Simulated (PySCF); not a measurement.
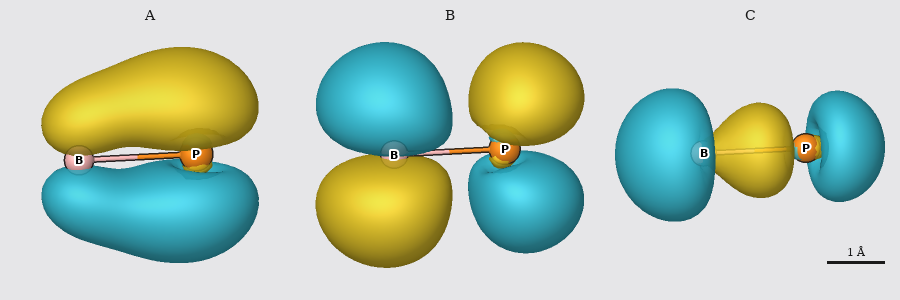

Figure 1: BP (charge +1, quartet). Three frontier α-spin orbitals, each drawn at the value that holds 80 % of its norm (yellow and cyan are the two phases), in no order; of a degenerate pair one member is drawn.

These are results of PySCF, PBE0/def2-TZVPPD, non-relativistic Hamiltonian with scalar-relativistic core potentials where named, at a bond length of 1.854 Å, not measurements.

Q: Name the orbitals and rank them from lowest to highest energy.

A: Orbital A: π, occupied in this spin, −15.66 eV; mainly on P (75 %).
Orbital C: σ, occupied in this spin, −15.28 eV; shared between the atoms (B 65 %, P 35 %).
Orbital B: π, empty in this spin, −9.39 eV; antibonding, with a node between the atoms.
